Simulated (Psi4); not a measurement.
## Run report: Si2, geometry relaxation

Si2 (disilicon), multiplicity 3, SMILES [Si]=[Si], computed with PBE0/6-31G**, UKS (Psi4 1.11).

The geometry comes from this level: GFN2-xTB.

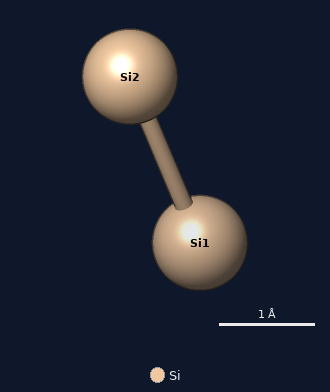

*The input geometry (ball-and-stick view, seen at an oblique angle; atoms are numbered from 1 in the order of the input).*

The input (run.py)
```python
import numpy as np
from ase.calculators.psi4 import Psi4
from ase.io import read
from ase.optimize import LBFGS

atoms = read('si2.xyz')
calc = Psi4(atoms=atoms, method='pbe0', basis='6-31G**', memory='1600MB', num_threads=1, charge=0, multiplicity=3, label='psi4-calc', reference='uks')
atoms.calc = calc

opt = LBFGS(atoms)
done = opt.run(fmax=0.01, steps=40)
print('converged:', done)
for s, p in zip(atoms.symbols, atoms.positions):
    print(f'{s:2s} {p[0]:12.6f} {p[1]:12.6f} {p[2]:12.6f}')
```

File si2.xyz
```
2
Si2
Si     0.000000     0.000000     0.000000
Si     0.000000     0.000000     2.174210
```

Run as:
```bash
python run.py
```

Log
```
gradient() will perform analytic gradient computation.

   => Loading Basis Set <=

    Name: 6-31G**
    Role: ORBITAL
    Keyword: BASIS

         ---------------------------------------------------------
                                   SCF
                              UKS Reference
                        1 Threads,   1525 MiB Core
         ---------------------------------------------------------

  ==> Geometry <==

    Molecular point group: c1
    Full point group: D_inf_h

    Geometry (in Angstrom), charge = 0, multiplicity = 3:

       Center              X                  Y                   Z               Mass
    ------------   -----------------  -----------------  -----------------  -----------------
         SI           0.000000000000    -0.000000000000    -1.078030337201    27.976926534650
         SI          -0.000000000000     0.000000000000     1.078030337201    27.976926534650

  Running in c1 symmetry.

  Rotational constants: A = ************  B =      0.25924  C =      0.25924 [cm^-1]
  Rotational constants: A = ************  B =   7771.86478  C =   7771.86478 [MHz]
  Nuclear repulsion =   48.105665356610494

  Charge       = 0
  Multiplicity = 3
  Electrons    = 28
  Nalpha       = 15
  Nbeta        = 13

  ==> Algorithm <==

  SCF Algorithm Type is DF.
  DIIS enabled.
  MOM disabled.
  Fractional occupation disabled.
  Guess Type is SAD.
  Energy threshold   = 1.00e-08
  Density threshold  = 1.00e-08
  Integral threshold = 1.00e-12

  ==> Primary Basis <==

  Basis Set: 6-31G**
    Blend: 6-31G**
    Number of shells: 16
    Number of basis functions: 38
    Number of Cartesian functions: 38
    Spherical Harmonics?: false
    Max angular momentum: 2

  ==> DFT Potential <==

   => LibXC <=

    Version 7.1.2

   => Composite Functional: PBE0 <=

    PBE0 Hyb-GGA Exchange-Correlation Functional

    Deriv               =              1
    GGA                 =           TRUE
    Meta                =          FALSE

    Exchange Hybrid     =           TRUE
    MP2 Hybrid          =          FALSE

   => Exchange Functionals <=

    0.7500   Perdew, Burke & Ernzerhof

   => Exact (HF) Exchange <=

    0.2500               HF

   => Correlation Functionals <=

    1.0000   Perdew, Burke & Ernzerhof

   => LibXC Density Thresholds  <==

    XC_HYB_GGA_XC_PBEH:  1.00E-15

   => Molecular Quadrature <=

    Radial Scheme          =       TREUTLER
    Pruning Scheme         =           NONE
    Nuclear Scheme         =       TREUTLER

    Blocking Scheme        =         OCTREE
    BS radius alpha        =              1
    Pruning alpha          =              1
    Radial Points          =             75
    Spherical Points       =            302
    Total Points           =          41796
    Total Blocks           =            392
    Max Points             =            254
    Max Functions          =             37
    Weights Tolerance      =       1.00E-15

   => Loading Basis Set <=

    Name: (6-31G** AUX)
    Role: JKFIT
    Keyword: DF_BASIS_SCF

  ==> Integral Setup <==

  DFHelper Memory: AOs need 0.004 GiB; user supplied 1.076 GiB.
  SCF_SUBTYPE=INCORE selected. In-core MEM_DF algorithm will be used.
  Using in-core AOs.

  ==> MemDFJK: Density-Fitted J/K Matrices <==

    J tasked:                   Yes
    K tasked:                   Yes
    wK tasked:                   No
    Memory [MiB]:              1102
    Algorithm:                 Core
    Schwarz Cutoff:           1E-12
    Mask sparsity (%):       0.1385
    Fitting Condition:        1E-10

   => Auxiliary Basis Set <=

  Basis Set: (6-31G** AUX)
    Blend: CC-PVDZ-JKFIT
    Number of shells: 72
    Number of basis functions: 260
    Number of Cartesian functions: 260
    Spherical Harmonics?: false
    Max angular momentum: 3

  Cached 100.0% of DFT collocation blocks in 0.041 [GiB].

  Minimum eigenvalue in the overlap matrix is 8.0381852928E-03.
  Reciprocal condition number of the overlap matrix is 1.6539519277E-03.
    Using symmetric orthogonalization.

  ==> Pre-Iterations <==

  SCF Guess: Superposition of Atomic Densities via on-the-fly atomic UHF (no occupation information).

   -------------------------
    Irrep   Nso     Nmo
   -------------------------
     A         38      38
   -------------------------
    Total      38      38
   -------------------------

  ==> Iterations <==

                           Total Energy        Delta E     RMS |[F,P]|

   @DF-UKS iter SAD:  -578.12660341790865   -5.78127e+02   0.00000e+00
   @DF-UKS iter   1:  -578.52946886261213   -4.02865e-01   5.59220e-03 ADIIS/DIIS
   @DF-UKS iter   2:  -578.55266801119262   -2.31991e-02   3.74384e-03 ADIIS/DIIS
   @DF-UKS iter   3:  -578.57101493888695   -1.83469e-02   2.08782e-04 ADIIS/DIIS
   @DF-UKS iter   4:  -578.57109212090563   -7.71820e-05   5.38865e-05 DIIS
   @DF-UKS iter   5:  -578.57109780092946   -5.68002e-06   5.57726e-06 DIIS
   @DF-UKS iter   6:  -578.57109788801961   -8.70901e-08   5.63899e-07 DIIS
   @DF-UKS iter   7:  -578.57109788890273   -8.83119e-10   1.14533e-07 DIIS
   @DF-UKS iter   8:  -578.57109788895082   -4.80895e-11   2.25550e-08 DIIS
   @DF-UKS iter   9:  -578.57109788895445   -3.63798e-12   8.45786e-09 DIIS
  Energy and wave function converged.

  ==> Post-Iterations <==

   Electrons on quadrature grid:
      Nalpha   =   14.9999989186 ; deviation = -1.081e-06
      Nbeta    =   12.9999989568 ; deviation = -1.043e-06
      Ntotal   =   27.9999978754 ; deviation = -2.125e-06

   @Spin Contamination Metric:   4.678153193E-03
   @S^2 Expected:                2.000000000E+00
   @S^2 Observed:                2.004678153E+00
   @S   Expected:                1.000000000E+00
   @S   Observed:                1.000000000E+00

    Orbital Energies [Eh]
    ---------------------

    Alpha Occupied:

       1A    -66.293343     2A    -66.293302     3A     -5.365499
       4A     -5.365267     5A     -3.701844     6A     -3.701723
       7A     -3.701154     8A     -3.699636     9A     -3.694990
      10A     -3.694869    11A     -0.570187    12A     -0.396283
      13A     -0.259157    14A     -0.251860    15A     -0.226757

    Alpha Virtual:

      16A     -0.087558    17A     -0.067513    18A      0.041624
      19A      0.132441    20A      0.197089    21A      0.228446
      22A      0.244116    23A      0.249618    24A      0.282446
      25A      0.297123    26A      0.384329    27A      0.437232
      28A      0.456462    29A      0.548549    30A      0.549940
      31A      0.618735    32A      0.619143    33A      0.619675
      34A      0.767055    35A      0.788176    36A      1.083225
      37A      2.856438    38A      2.968117

    Beta Occupied:

       1A    -66.289909     2A    -66.289867     3A     -5.361461
       4A     -5.361286     5A     -3.694655     6A     -3.694552
       7A     -3.693029     8A     -3.692920     9A     -3.692321
      10A     -3.690878    11A     -0.516313    12A     -0.342270
      13A     -0.213484

    Beta Virtual:

      14A     -0.143906    15A     -0.141927    16A     -0.052055
      17A     -0.035394    18A      0.075323    19A      0.161462
      20A      0.224558    21A      0.250437    22A      0.257182
      23A      0.281819    24A      0.303952    25A      0.309094
      26A      0.406643    27A      0.490457    28A      0.497876
      29A      0.577530    30A      0.579980    31A      0.643471
      32A      0.645854    33A      0.656704    34A      0.811818
      35A      0.815993    36A      1.117956    37A      2.872792
      38A      2.984779

    Final Occupation by Irrep:
              A
    DOCC [    13 ]
    SOCC [     2 ]
    NA   [    15 ]
    NB   [    13 ]

  @DF-UKS Final Energy:  -578.57109788895445

   => Energetics <=

    Nuclear Repulsion Energy =             48.1056653566104941
    One-Electron Energy =                -897.4378954115118177
    Two-Electron Energy =                 302.0496225898239118
    DFT Exchange-Correlation Energy =     -31.2884904238771249
    Empirical Dispersion Energy =           0.0000000000000000
    VV10 Nonlocal Energy =                  0.0000000000000000
    Total Energy =                       -578.5710978889544549

  UHF NO Occupations:
  HONO-2 :   13  A 1.9982233
  HONO-1 :   14  A 1.0000000
  HONO-0 :   15  A 1.0000000
  LUNO+0 :   16  A 0.0017767
  LUNO+1 :   17  A 0.0005329
  LUNO+2 :   18  A 0.0000308
  LUNO+3 :   19  A 0.0000001

Computation Completed

Properties will be evaluated at   0.000000,   0.000000,   0.000000 [a0]

Properties computed using the SCF density matrix

 Multipole Moments:

 ------------------------------------------------------------------------------------
     Multipole            Electronic (a.u.)      Nuclear  (a.u.)        Total (a.u.)
 ------------------------------------------------------------------------------------

 L = 1.  Multiply by 2.5417464519 to convert [e a0] to [Debye]
 Dipole X            :          0.0000000           -0.0000000            0.0000000
 Dipole Y            :          0.0000000            0.0000000            0.0000000
 Dipole Z            :         -0.0000009            0.0000000           -0.0000009
 Magnitude           :                                                    0.0000009

 ------------------------------------------------------------------------------------

	total time  =          1 seconds =       0.02 minutes

         ------------------------------------------------------------
                                   SCF GRAD
         ------------------------------------------------------------

  ==> Geometry <==

    Molecular point group: c1
    Full point group: D_inf_h

    Geometry (in Angstrom), charge = 0, multiplicity = 3:

       Center              X                  Y                   Z               Mass
    ------------   -----------------  -----------------  -----------------  -----------------
         SI           0.000000000000    -0.000000000000    -1.078030337201    27.976926534650
         SI          -0.000000000000     0.000000000000     1.078030337201    27.976926534650

  Nuclear repulsion =   48.105665356610494

  ==> Basis Set <==

  Basis Set: 6-31G**
    Blend: 6-31G**
    Number of shells: 16
    Number of basis functions: 38
    Number of Cartesian functions: 38
    Spherical Harmonics?: false
    Max angular momentum: 2

  ==> DFJKGrad: Density-Fitted SCF Gradients <==

    Gradient:                    1
    J tasked:                  Yes
    K tasked:                  Yes
    wK tasked:                  No
    Integrals threads:           1
    Memory [MiB]:             1144
    Schwarz Cutoff:          1E-12
    Fitting Condition:       1E-10

   => Auxiliary Basis Set <=

  Basis Set: (6-31G** AUX)
    Blend: CC-PVDZ-JKFIT
    Number of shells: 72
    Number of basis functions: 260
    Number of Cartesian functions: 260
    Spherical Harmonics?: false
    Max angular momentum: 3

  ==> DFT Potential <==

   => LibXC <=

    Version 7.1.2

   => Composite Functional: PBE0 <=

    PBE0 Hyb-GGA Exchange-Correlation Functional

    Deriv               =              1
    GGA                 =           TRUE
    Meta                =          FALSE

    Exchange Hybrid     =           TRUE
    MP2 Hybrid          =          FALSE

   => Exchange Functionals <=

    0.7500   Perdew, Burke & Ernzerhof

   => Exact (HF) Exchange <=

    0.2500               HF

   => Correlation Functionals <=

    1.0000   Perdew, Burke & Ernzerhof

   => LibXC Density Thresholds  <==

    XC_HYB_GGA_XC_PBEH:  1.00E-15

   => Molecular Quadrature <=

    Radial Scheme          =       TREUTLER
    Pruning Scheme         =           NONE
    Nuclear Scheme         =       TREUTLER

    Blocking Scheme        =         OCTREE
    BS radius alpha        =              1
    Pruning alpha          =              1
    Radial Points          =             75
    Spherical Points       =            302
    Total Points           =          41796
    Total Blocks           =            392
    Max Points             =            254
    Max Functions          =             37
    Weights Tolerance      =       1.00E-15

  -Total Gradient:
     Atom            X                  Y                   Z
    ------   -----------------  -----------------  -----------------
       1       -0.000000000000     0.000000000000     0.000117900331
       2        0.000000000000     0.000000000000    -0.000117900319

	total time  =          0 seconds =       0.00 minutes
```

Standard output
```
Step     Time          Energy          fmax
LBFGS:    0 19:03:06   -15743.718948        0.281773
LBFGS:    1 19:03:08   -15743.720723        0.156784
LBFGS:    2 19:03:09   -15743.721487        0.006063
converged: True
Si     0.000000     0.000000     0.009075
Si    -0.000000     0.000000     2.165135
```

Trajectory as extended XYZ (Å, eV, eV/Å), 3 frames, from step=0 to step=2
```
2
Properties=species:S:1:pos:R:3:forces:R:3 step=0 energy=-15743.71908
Si    0.0000    0.0000    0.0000    0.0000   0.0000   0.2818
Si    0.0000    0.0000    2.1742    0.0000   0.0000  -0.2818
2
Properties=species:S:1:pos:R:3:forces:R:3 step=1 energy=-15743.72085
Si    0.0000    0.0000    0.0040    0.0000   0.0000   0.1568
Si    0.0000    0.0000    2.1702    0.0000   0.0000  -0.1568
2
Properties=species:S:1:pos:R:3:forces:R:3 step=2 energy=-15743.72162
Si    0.0000    0.0000    0.0091    0.0000   0.0000  -0.0061
Si    0.0000    0.0000    2.1651    0.0000   0.0000   0.0061
```

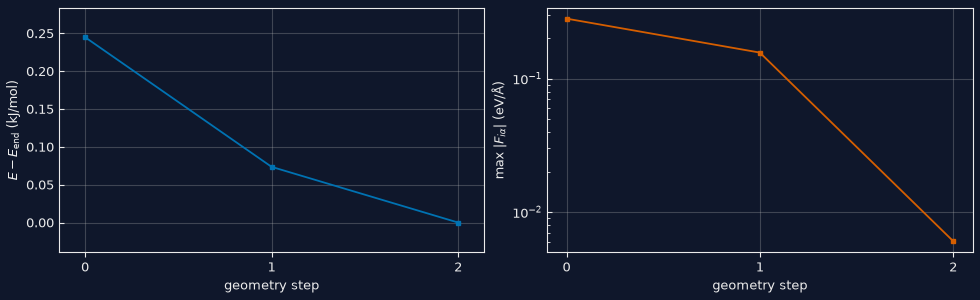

*Progress of the relaxation, step by step (steps are counted from 0).*

Over 2 geometry steps the energy falls by 0.24 kJ/mol. Largest force component: 0.28 eV/Å at the start, 0.0061 eV/Å at the end. The largest moves after the best rigid fit, 0.009 Å, are those of Si1 and Si2. Distances before and after: Si1–Si2 2.174 → 2.156 Å. (Atoms are counted from 1 in the order of the input.)

Results in brief

```tsv
quantity	value
outcome	converged
total energy	−578.571098 hartree
basis functions	38
⟨S²⟩	2.005
dipole moment	0.00 D
hardware	1 thread of Intel Xeon (Granite Rapids), 16 GiB of memory available, shared host
wall time	5.1 s
peak memory	0.26 GiB
```
